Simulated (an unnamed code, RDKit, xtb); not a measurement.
# Isomers of C3H8OS, a sample narrowed down

Which of a sample of isomers of C3H8OS is the most stable in the gas at 298.15 K, and what are its properties? The sample is small against all isomers, and the most stable one of this formula need not be in it.

Plan: many cheap relaxations first (GFN2-xTB), then density-functional screening, relaxation at B3LYP/def2-SVP, vibrations (at GFN2-xTB) and a final energy. The numbers are computed, not measured.

### 1 Candidates

Isomers were taken from a list of plausible structures; this is a sample, not all of them. That gives 3 candidates.

```tsv
label	SMILES	spin
c403	CC[C@@H](O)S	singlet
c556	OCCCS	singlet
c795	CC(C)(O)S	singlet
```

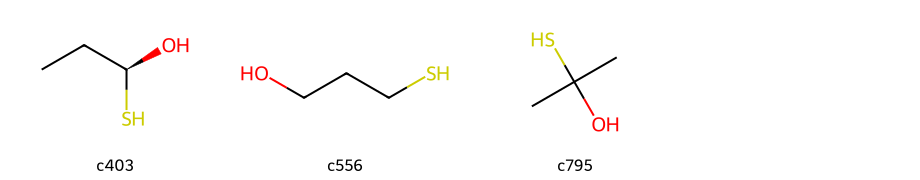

Structural formulas of the candidates.

Candidates are built by distance geometry, with a force field where one applies, in up to four conformers (letters a to d).

### 2 Search with GFN2-xTB

All 8 starts are relaxed the same way. One of them, c556d (taken from a list of positional isomers, embedded by distance geometry and MMFF94), in full:

Input file start.xyz:

```xyz
13
c556d
C      0.926015     1.629666    -1.597423
C      1.429105     0.162309    -1.579851
C      1.439891    -0.519260    -0.204300
O      0.883903     2.073019    -2.920402
S      2.653059     0.210890     0.918853
H      0.251384     1.613739    -3.372658
H      1.586177     2.278045    -1.036528
H     -0.035669     1.673552    -1.188476
H      0.801700    -0.396425    -2.290286
H      2.459700     0.144767    -2.031654
H      1.716574    -1.547896    -0.346728
H      0.476319    -0.466764     0.237156
H      3.744478    -0.031286     0.203998
```

Command:

```
$ xtb start.xyz --gfn 2 --opt
```

Output, cut to the lines that bear on the results:

```text
* xtb version 6.7.1
[...]
          :  # basis functions                  34          :
[...]
          :  # electrons                        32          :
[...]
          :  Hamiltonian                  GFN2-xTB          :
[...]
          :  net charge                          0          :
          :  unpaired electrons                  0          :
[...]
   *** convergence criteria satisfied after 10 iterations ***
[...]
   *** GEOMETRY OPTIMIZATION CONVERGED AFTER 10 ITERATIONS ***
[...]
   *** convergence criteria satisfied after 3 iterations ***
[...]
         ::                     SUMMARY                     ::
         :::::::::::::::::::::::::::::::::::::::::::::::::::::
         :: total energy             -17.799803667578 Eh    ::
         :: gradient norm              0.000399500250 Eh/a0 ::
         :: HOMO-LUMO gap              4.539807490107 eV    ::
         ::.................................................::
         :: SCC energy               -17.965668063371 Eh    ::
         :: -> isotropic ES            0.028820007416 Eh    ::
         :: -> anisotropic ES          0.002058833112 Eh    ::
         :: -> anisotropic XC          0.006272112269 Eh    ::
         :: -> dispersion             -0.007194448984 Eh    ::
         :: repulsion energy           0.165864395793 Eh    ::
         :: add. restraining           0.000000000000 Eh    ::
         :: total charge              -0.000000000000 e     ::
         :::::::::::::::::::::::::::::::::::::::::::::::::::::
[...]
        16        2.0000           -0.3742468             -10.1838 (HOMO)
        17                         -0.2074119              -5.6440 (LUMO)
[...]
     #   Z          covCN         q      C6AA      α(0)
     1   6 C        3.675     0.082    19.443     6.318
     2   6 C        3.822    -0.069    21.795     6.644
     3   6 C        3.795    -0.002    20.626     6.467
     4   8 O        1.656    -0.438    21.595     6.273
     5  16 S        1.915    -0.287   153.457    20.850
     6   1 H        0.805     0.285     0.767     1.376
     7   1 H        0.924     0.063     2.168     2.303
     8   1 H        0.923     0.018     2.761     2.599
     9   1 H        0.924     0.036     2.501     2.473
    10   1 H        0.924     0.050     2.320     2.382
    11   1 H        0.925     0.049     2.337     2.391
    12   1 H        0.925     0.051     2.304     2.374
    13   1 H        0.923     0.162     1.314     1.793
[...]
     #   Z sym  total        # sym  WBO       # sym  WBO       # sym  WBO
 ---------------------------------------------------------------------------
     1   6 C    3.955 --     4 O    1.003     2 C    0.996     8 H    0.970
                             7 H    0.970
     2   6 C    3.996 --     3 C    1.015     1 C    0.996    10 H    0.975
                             9 H    0.968
     3   6 C    3.979 --     2 C    1.015     5 S    0.994    11 H    0.977
                            12 H    0.973
     4   8 O    1.965 --     1 C    1.003     6 H    0.904
     5  16 S    2.012 --     3 C    0.994    13 H    0.962
     6   1 H    0.919 --     4 O    0.904
     7   1 H    0.996 --     1 C    0.970
     8   1 H    1.000 --     1 C    0.970
     9   1 H    0.999 --     2 C    0.968
    10   1 H    0.998 --     2 C    0.975
[...]
molecular dipole:
                 x           y           z       tot (Debye)
 q only:       -0.252      -0.688      -0.471
   full:       -0.505      -1.027      -0.720       3.436
molecular quadrupole (traceless):
[...]
          | TOTAL ENERGY              -17.799803667578 Eh   |
          | GRADIENT NORM               0.000399500250 Eh/α |
          | HOMO-LUMO GAP               4.539807490107 eV   |
           -------------------------------------------------
[...]
```

### 3 What the search left

8 of the 8 relaxations converged. 8 distinct structures remain:

```tsv
label	start	SMILES after	spin	energy (kcal/mol)
c403c	drawn	CC[C@@H](O)S	singlet	0.0
c403a	drawn	CC[C@@H](O)S	singlet	0.4
c403b	drawn	CC[C@@H](O)S	singlet	1.4
c795a	drawn	CC(C)(O)S	singlet	2.0
c556d	drawn	OCCCS	singlet	5.9
c556b	drawn	OCCCS	singlet	6.7
c556c	drawn	OCCCS	singlet	6.9
c556a	drawn	OCCCS	singlet	7.4
```

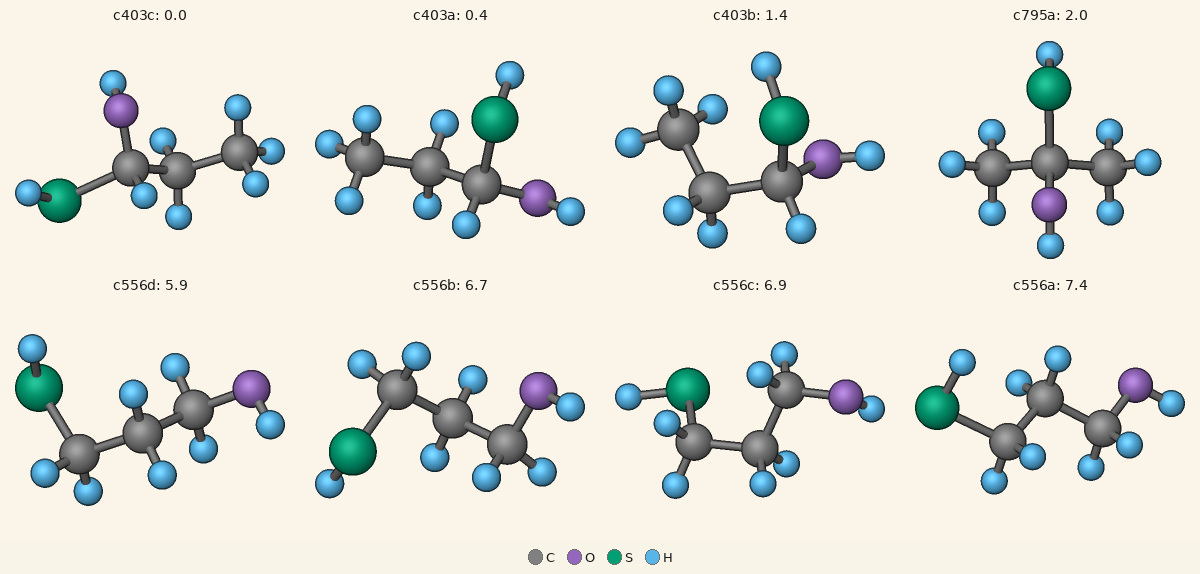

The 8 lowest minima that did not fall apart, with their GFN2-xTB energies in kcal/mol.

### 4 Second filter: single points

A choice of the minima (the low ones first, few conformers of a pattern, up to a cap) and the lowest that fell apart get a single point at r2SCAN-D4/def2-SVP on the tight-binding geometry, and one at HF/STO-3G for comparison. Some singlets are also tried as triplets at the same geometry (label ending in t). Within 40 kcal/mol but not screened, among others: c403b, c556c, c556a. The first, c403c:

Input file input.yaml:

```yaml
crystal:
  periodic: [false, false, false]
  atoms:
    - {symbol: C, position_ang: [0.792783, 0.399996, 1.753805]}
    - {symbol: C, position_ang: [0.477658, 0.493188, 0.265596]}
    - {symbol: C, position_ang: [-0.683411, -0.419461, -0.109124]}
    - {symbol: O, position_ang: [-1.883807, -0.080057, 0.483615]}
    - {symbol: S, position_ang: [-0.836315, -0.395179, -1.967341]}
    - {symbol: H, position_ang: [-0.094352, 0.616718, 2.344509]}
    - {symbol: H, position_ang: [1.135734, -0.600448, 2.006290]}
    - {symbol: H, position_ang: [1.571025, 1.110593, 2.018866]}
    - {symbol: H, position_ang: [0.213571, 1.521000, -0.000617]}
    - {symbol: H, position_ang: [1.349760, 0.209044, -0.325208]}
    - {symbol: H, position_ang: [-0.481641, -1.455910, 0.173047]}
    - {symbol: H, position_ang: [-2.060459, 0.858776, 0.334832]}
    - {symbol: H, position_ang: [-1.866098, -1.233418, -2.014216]}
basis:
  gaussian:
    orbitals: def2-SVP
hamiltonian:
  xc: r2scan
  dispersion: d4
output:
  orbitals: {seedname: orbitals}
scf:
  lower_state_search: "off"
```

Command:

```
$ dft run input.yaml --threads 2 --pin off --max-ram 5220MiB --events-out events.jsonl --progress --plain --runs-dir runs
```

Output, cut to the lines that bear on the results:

```text
Warning: RAYON_NUM_THREADS=2 ignored (pool sized by the plan → 2); use --threads N
Functional definition: r2SCAN
  name "r2SCAN"
[...]
1286 factors; their error is unknown
[...]
mean field -16112.81506148 eV, -592.1350318510 hartree, gradient 5.9e-6 eV, S^2 0.000000; 0 other end points of the search recorded, 0 dependent functions left out
reference -16112.81507125 eV, -592.1350322102 hartree; 25, 25 occupied and 89, 89 virtual orbitals, 1286 factors
Total energy: -16112.88110942 eV, -592.1374590680 hartree
Checks for a lower state left out: stability, starts, cluster_reference, orbital_swaps, neighbouring_geometries, increment
```

Run time: 1.4 s. Hardware: 2 threads of Intel Xeon Platinum 8488C (Sapphire Rapids), shared host; peak memory 0.15 GiB.

Relative energies in kcal/mol, each column from its lowest structure that stays in one piece:

```tsv
label	SMILES	spin	GFN2-xTB	HF/STO-3G	r2SCAN-D4/def2-SVP
c403a	CC[C@@H](O)S	singlet	0.4	0.0	0.0
c403c	CC[C@@H](O)S	singlet	0.0	0.2	0.1
c795a	CC(C)(O)S	singlet	2.0	1.0	1.9
c556b	OCCCS	singlet	6.7	3.0	5.5
c556d	OCCCS	singlet	5.9	3.1	6.8
c795at	CC(C)(O)S	triplet	–	–	120.2
c403at	CC[C@@H](O)S	triplet	–	–	128.1
```

### 5 Relaxing the best candidates

3 candidates are relaxed at B3LYP/def2-SVP (chosen among the lowest in one piece, one conformer a pattern). The first, c403a:

Input file input.yaml:

```yaml
basis:
  gaussian:
    orbitals: def2-SVP
crystal:
  periodic: [false, false, false]
  atoms:
    - {symbol: C, position_ang: [2.028133, -0.198608, 0.265254]}
    - {symbol: C, position_ang: [0.629970, -0.062861, -0.317628]}
    - {symbol: C, position_ang: [0.427906, 1.254912, -1.053604]}
    - {symbol: O, position_ang: [-0.823302, 1.244782, -1.654131]}
    - {symbol: S, position_ang: [0.595400, 2.701753, 0.089976]}
    - {symbol: H, position_ang: [2.776453, -0.162304, -0.523684]}
    - {symbol: H, position_ang: [2.230943, 0.607646, 0.966345]}
    - {symbol: H, position_ang: [2.123608, -1.145655, 0.789143]}
    - {symbol: H, position_ang: [-0.122654, -0.139551, 0.469866]}
    - {symbol: H, position_ang: [0.439017, -0.862163, -1.036863]}
    - {symbol: H, position_ang: [1.233607, 1.418023, -1.783227]}
    - {symbol: H, position_ang: [-0.954354, 2.052697, -2.164965]}
    - {symbol: H, position_ang: [-0.377285, 2.323845, 0.914830]}
hamiltonian:
  xc: {name: B3LYP}
scf:
  lower_state_search: off
relax:
  f_tol: 0.006
```

Command:

```
$ dft run input.yaml --threads 2 --pin off --max-ram 5220MiB --events-out events.jsonl --progress --plain --runs-dir runs
```

Output, cut to the lines that bear on the results:

```text
Warning: RAYON_NUM_THREADS=2 ignored (pool sized by the plan → 2); use --threads N
[...]
Functional definition: B3LYP
  name "B3LYP"
[...]
1254 factors; integrals over basis functions are off by at most 2.4e-4 eV
[...]
mean field -16117.12182052 eV, -592.2933023267 hartree, gradient 1.7e-6 eV, S^2 0.000000; 0 other end points of the search recorded, 0 dependent functions left out
[...]
reference -16117.12204813 eV, -592.2933106911 hartree; 25, 25 occupied and 89, 89 virtual orbitals, 1254 factors
relax step   1: F+E_penalty+E_count = -16117.12182052 eV  Δ(F+E_penalty+E_count) = +0.000e0 eV  max|allowed force component| = 6.383e-1 eV/Å  Δτ_max = 0.0000 Å  (16 SCF iters, accepted)
[...]
relax step   6: F+E_penalty+E_count = -16117.18472277 eV  Δ(F+E_penalty+E_count) = +1.042e-4 eV  max|allowed force component| = 1.021e-1 eV/Å  Δτ_max = 0.0052 Å  (14 SCF iters, rejected (line search))
[...]
Atom 4 at     0.577136     2.771543     0.035551 Å, force    -0.001112    -0.000465    -0.000738 eV/Å
Atom 5 at     2.824504    -0.172314    -0.502419 Å, force    -0.000780     0.000692    -0.000037 eV/Å
Atom 6 at     2.260399     0.546040     1.023585 Å, force    -0.000146    -0.000254     0.000449 eV/Å
Atom 7 at     2.136213    -1.213698     0.762681 Å, force    -0.000542    -0.000226    -0.000139 eV/Å
Atom 8 at    -0.126548    -0.152808     0.457017 Å, force     0.000000     0.000161    -0.000245 eV/Å
Atom 9 at     0.444744    -0.847869    -1.059118 Å, force     0.000600     0.000626    -0.000067 eV/Å
Atom 10 at     1.243006     1.432940    -1.780255 Å, force     0.000243    -0.000137     0.000365 eV/Å
Atom 11 at    -1.009538     2.057944    -2.075703 Å, force    -0.000737     0.001665     0.000924 eV/Å
Atom 12 at    -0.434636     2.428724     0.868701 Å, force     0.001930     0.000032    -0.000396 eV/Å
Dipole moment:     0.006289    -0.024096    -0.058125 e Å
Checks for a lower state left out: stability, starts, cluster_reference, orbital_swaps, neighbouring_geometries, increment
```

Wall time 14 s (2 threads of Intel Xeon Platinum 8488C (Sapphire Rapids), shared host); peak memory 0.24 GiB.

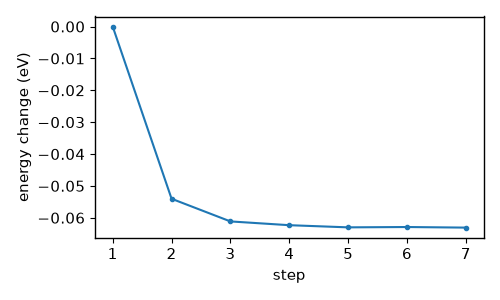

Energy along the run, all evaluated steps.

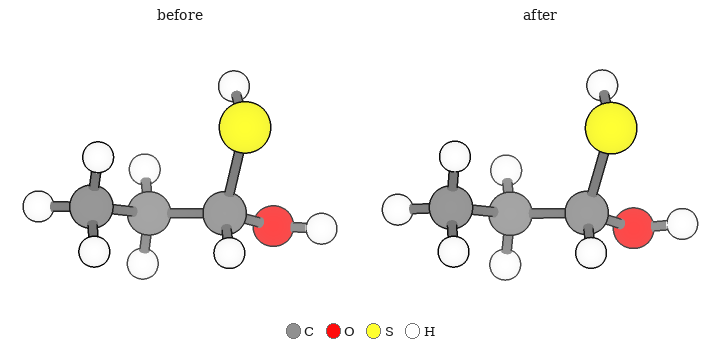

Before and after, at one scale.

After the run. Bond lengths: C1–C2 1.526 Å, C2–C3 1.526 Å, C3–O4 1.399 Å, C3–S5 1.861 Å, C1–H6 1.103 Å, C1–H7 1.101 Å, C1–H8 1.101 Å, C2–H9 1.104 Å, C2–H10 1.104 Å, C3–H11 1.109 Å, O4–H12 0.967 Å, S5–H13 1.355 Å. Some angles: C1–C2–C3 115.0°, C2–C3–O4 107.6°, C2–C3–S5 114.1°, O4–C3–S5 111.9°, C1–C2–H9 110.9°, C1–C2–H10 110.3°, C3–C2–H9 108.1°, C3–C2–H10 106.0°, C2–C1–H6 111.4°, C2–C1–H7 111.3°.

### 6 After refinement

```tsv
label	spin	r2SCAN-D4/def2-SVP (kcal/mol)	B3LYP/def2-SVP, relaxed (kcal/mol)	time
c403a	singlet	0.0	0.0	14 s
c795a	singlet	1.9	3.1	14 s
c556b	singlet	5.5	4.5	16 s
```

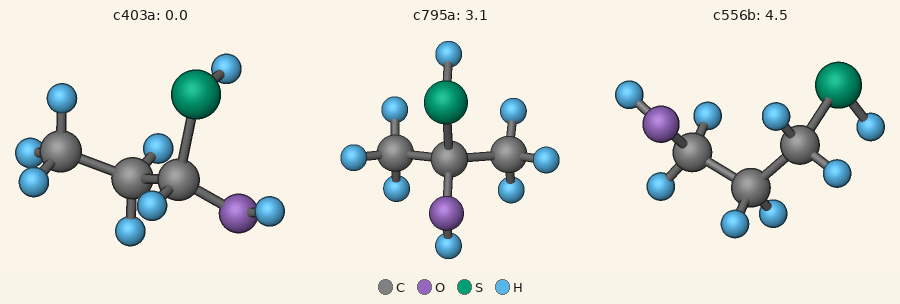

The relaxed structures, with energies at B3LYP/def2-SVP in kcal/mol.

(Continued in part 2 of 2.)
